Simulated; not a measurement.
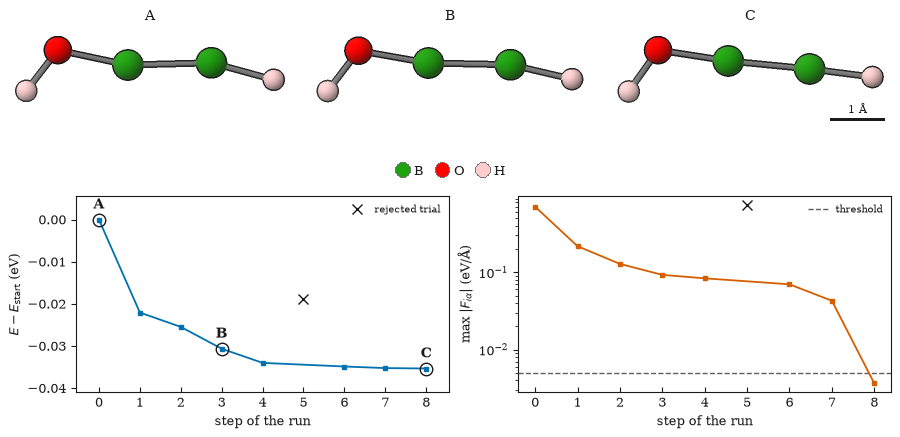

Frames of a relaxation of B₂H₂O, marked on the history of the run. A ball-and-stick model, seen at a tilt.

All numbers below come from RKS PBE0-D4/def2-TZVP. (force threshold 0.005 eV/Å; at most 200 steps)

### Describe the path.

After 7 accepted moves (8 points after the start) the energy has fallen by 0.035 eV. Largest force component: 0.71 eV/Å at the start, 0.0037 eV/Å at the end. The line search rejected the trial step at point 5 of the run, counted from 0. The atom that moves furthest after the best rigid fit is a B atom (0.12 Å). By element the largest moves are B 0.12 Å, H 0.06 Å. O stays in place. Some distances before and after: B–B 1.548 → 1.515 Å, B–H 1.198 → 1.175 Å, H–O 0.979 → 0.964 Å, B–O 1.328 → 1.317 Å. Among the angles between lasting bonds that change: B–B–H 162.6° → 178.2°, B–B–O 166.0° → 176.7°. From step 0 to 3: a B atom moves most (0.04 Å), energy −0.031 eV. From step 3 to 8: a B atom moves most (0.08 Å), energy −0.005 eV.

```tsv
step	E − E(0), eV	largest force component, eV/Å	note
0	0.0000	0.7054	
1	-0.0221	0.2176	
2	-0.0255	0.1284	
3	-0.0306	0.0927	
4	-0.0340	0.0836	
5	-0.0188	0.7491	rejected
6	-0.0349	0.0699	
7	-0.0352	0.0428	
8	-0.0353	0.0037
```

The PBE0-D4/def2-TZVP run behind this (5 atoms in its input) needed 11 s of wall time on 2 threads of Arm Neoverse V2. Command: `dft run in.yaml --threads 2 --pin off --events-out ev --progress --plain --max-ram 4352MiB`. The host was shared with other jobs. The program was a development build.
